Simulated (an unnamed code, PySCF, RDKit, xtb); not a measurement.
# Solving C2F2N+, step by step

Only the formula C2F2N+ is given (charge +1). Aim: find the structure of lowest free energy at 400 K, then its properties.

Plan: many cheap relaxations first (GFN2-xTB), then density-functional screening, relaxation at B3LYP-D3(BJ)/def2-SVP, vibrations and a final energy. The numbers are computed, not measured.

6 further runs of the same task are left out: 6 set aside as unsound or not needed.

## Step 1: Candidates

All bonding patterns within simple valence rules are listed by program: one Lewis structure each, at most two rings and one unusual centre or charged pair. O–O, O–halogen and N–halogen bonds and N–N–N chains are not drawn. That gives 4 candidates.

| label | SMILES | spin |
| --- | --- | --- |
| c004 | N#C[C+](F)F | singlet |
| c089 | FC1=[N+]=C1F | singlet |
| c312 | F[C+]=[N+]=[C-]F | singlet |
| c499 | [C+]#[N+][C-](F)F | singlet |

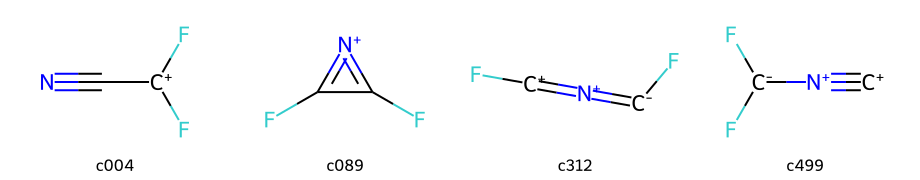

Structural formulas of the candidates.

Candidates are built by distance geometry, with a force field where one applies, in up to four conformers (letters a to d). 1 start with atoms placed at random is added, to find patterns that the rules miss.

Q: Predict the outcome of this search (final energies at CCSD(T)/def2-TZVPP).

| quantity | value |
| --- | --- |
| lowest structure found | N#C[C+](F)F, singlet, C2v |
| next finalist | [C+]#[N+][C-](F)F, singlet, 7.0 kcal/mol higher in G |
| share at equilibrium, among the finalists | 100.0 % |
| harmonic wavenumbers, lowest and highest (B3LYP-D3(BJ)/def2-SVP) | 181 and 2353 cm⁻¹ |
| rotational constants, same geometry | 0.3928, 0.1381, 0.1022 cm⁻¹ |
| HOMO energy (PBE0/def2-TZVPD) | -18.00 eV |
| LUMO energy (PBE0/def2-TZVPD) | -11.89 eV |
| HOMO–LUMO gap (PBE0/def2-TZVPD) | 6.11 eV |
| lowest excitation (TD-PBE0/def2-SVPD) | 4.02 eV (f = 0.000) |
| strongest of the states computed, same level | 5.63 eV (f = 0.130) |
| lowest triplet excitation, same level, Tamm-Dancoff | 3.49 eV |
| vertical ionisation energy | 20.86 eV |
| vertical recombination energy (electron added) | 9.32 eV |
| vertical triplet less singlet | +3.68 eV |

The search ends on `N#C[C+](F)F`. Among the finalists first place is clear (7.0 kcal/mol); structures outside the list aren't covered. GFN2-xTB, HF/STO-3G, r2SCAN-D4/def2-SVP, B3LYP-D3(BJ)/def2-SVP and MP2/def2-TZVPP already put its bonding pattern lowest among the structures in one piece; HF/def2-TZVPP favours the singlet [C+]#[N+][C-](F)F. The search is not exhaustive (a finite list of starts, one conformer a finalist), so a lower isomer can't be ruled out.
